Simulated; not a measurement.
# Simulated scanning tunnelling microscopy of two layers of Hf₂CF₂ MXene

Constant-current images of two layers of Hf₂CF₂ MXene, simulated with LDA, 24 × 24 k-points in the plane, at a sample bias of −1 V and +1 V. Heights count from the topmost atom.

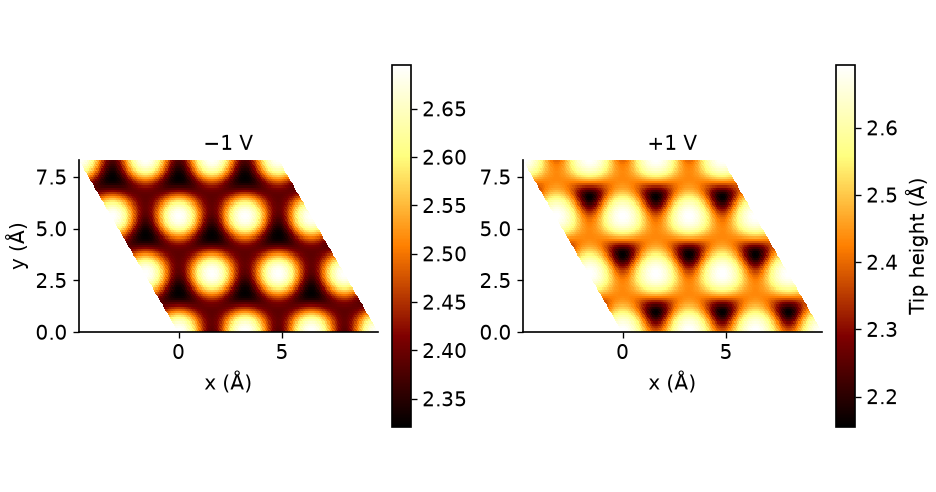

At −1 V, where electrons tunnel out of filled states of the sample, the tip stands highest over an F atom of the outermost layer, and its height varies by 0.37 Å. At +1 V, where electrons tunnel into empty states of the sample, the tip stands highest over an F atom of the outermost layer, and its height varies by 0.54 Å. Both polarities show the maximum at the same kind of site. The images rest on the density of states at the tip's centre (Tersoff–Hamann), without a real tip's shape or forces. The sheet is a model: the run doesn't tell whether it can be made.

Run time: 100 s on 4 threads of Arm Neoverse V2, shared host (SCF and DOS, LDA, Hf2CF2, 10 atoms, k-mesh 24×24×1, cutoff 600 eV).
